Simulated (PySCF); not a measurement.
# CuHO: single-point calculation

CuHO, SMILES [Cu]O, computed with wB97M-V/def2-TZVPP, RKS (PySCF 2.14.0).

The geometry was optimised with PBE0-D4/def2-TZVP.

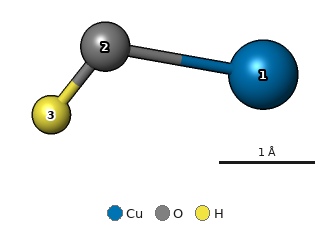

The structure (ball-and-stick view, seen at a tilt; atoms are numbered from 1 in the order of the input). Sticks mark near contacts. Bond lengths as drawn: Cu–O 1.78 Å and H–O 0.96 Å.

### The input (job.py)
```python
from pyscf import gto, dft

mol = gto.M(
    atom='''
Cu    -2.132607     0.496331    -1.065095
O      0.873305     0.559366     0.463465
H      1.462971    -1.145312     0.682841
''',
    max_memory=1860,
    basis='def2-tzvpp',
    unit='bohr',
    charge=0,
    spin=0,
    verbose=3,
)

calc0 = dft.RKS(mol, xc='wb97m-v')
calc0.conv_tol = 1e-10
calc0.grids.level = 5
calc0.nlcgrids.level = 1
calc0.kernel()
if not calc0.converged:
    calc0 = calc0.newton().run(calc0.mo_coeff, calc0.mo_occ)

energy = calc0.e_tot
print(f'total energy: {energy:.8f} hartree')
```

Run on 1 thread of Arm Neoverse V2, 24 GiB of memory available, shared host.

Launched with:
```bash
OMP_NUM_THREADS=1 python job.py
```

### The program's output
```
converged SCF energy = -1716.25287633528
total energy: -1716.25287634 hartree
```

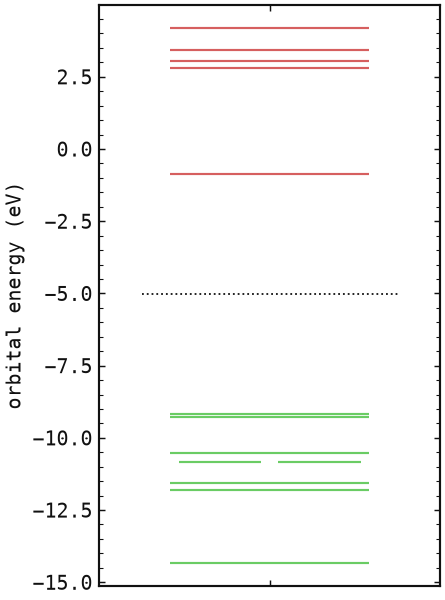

Orbital energies near the frontier; the dotted line parts filled from empty levels, and levels within 0.02 eV of each other stand side by side. Highest filled −9.16 eV, lowest empty −0.88 eV, 8.28 eV apart.

### Results in brief

| quantity | value |
| --- | --- |
| outcome | converged |
| total energy | −1716.252876 hartree |
| basis functions | 109 |
| HOMO | −9.16 eV |
| LUMO | −0.88 eV |
| dipole moment | 4.25 D |
| wall time | 65 s |
| peak memory | 0.62 GiB |
